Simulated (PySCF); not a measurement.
C3H9Hf (charge +1)

The calculation's input:

```
mol = gto.M(atom='''
Hf     0.00000    -0.00000     0.94331
C      1.89094    -0.05231    -0.05491
H      1.80383     0.24382    -1.11537
H      2.60544     0.64065     0.43157
H      2.31248    -1.07497    -0.01997
C     -0.90017     1.66376    -0.05491
H     -1.11307     1.44025    -1.11537
H     -1.85754     1.93605     0.43157
H     -0.22529     2.54015    -0.01997
C     -0.99077    -1.61145    -0.05491
H     -0.69076    -1.68407    -1.11537
H     -0.74790    -2.57670     0.43157
H     -2.08719    -1.46518    -0.01997''',
    basis={'Hf': 'def2-SVP', 'C': 'def2-SVP', 'H': 'def2-SVP'},
    ecp={'Hf': 'def2-SVP'},
    charge=1, spin=0)
mf = dft.RKS(mol, xc='PBE0')
mf.grids.atom_grid = (75, 302)  # f atoms: at least (60, 302), unpruned
mf = mf.density_fit()  # Hf def2-universal-JKFIT, C def2-universal-JKFIT, H def2-universal-JKFIT
mf.conv_tol = 1e-09; mf.max_cycle = 55
mf.kernel(dm0)
```

Command:

```sh
OMP_NUM_THREADS=2 python run.py
```

Core potentials replace the inner electrons of Hf.

Method: RKS PBE0, Hf def2-SVP with ECP60, C def2-SVP, H def2-SVP; non-relativistic Hamiltonian with scalar-relativistic core potentials where named; density fitting (PySCF).

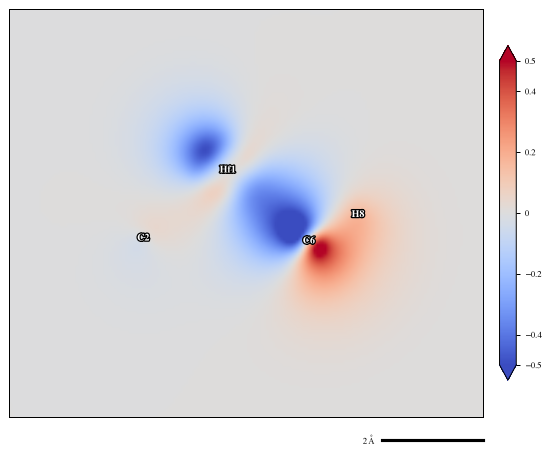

Figure 1. The HOMO on the plane of atoms C2, Hf1 and C6 (values in Å⁻³ᐟ²; the overall sign is arbitrary).

**What is the character of this orbital?**

It lies mainly on Hf1 (about 35 %), C6 (about 25 %) and C10 (about 25 %). It is one of a degenerate set, so its orientation is arbitrary. Its energy is −12.74 eV.

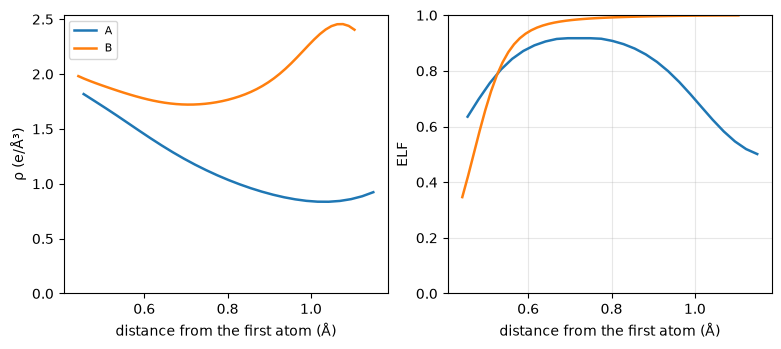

Figure 2. Electron density and electron localisation function along straight lines between neighbouring atoms. The curves leave out the atomic cores.

**Which curve belongs to which contact (C–H and C–Hf)? The first atom named is at distance zero.**

Curve A: C–Hf (2.14 Å): the density is about 0.84 e/Å³ at the midpoint; the ELF peaks at about 0.90 in the valence shell of C, 0.7 Å from its nucleus, and is about 0.60 at the midpoint. Curve B: C–H (1.10 Å): ρ at the midpoint is about 1.8 e/Å³; the ELF climbs to about 1 towards the hydrogen, as it does in any bond to H: a covalent bond by its length.

The PySCF run behind this (13 atoms in its input) took 23 s of wall time on 2 threads of Arm Neoverse V2. The host was shared with other jobs.
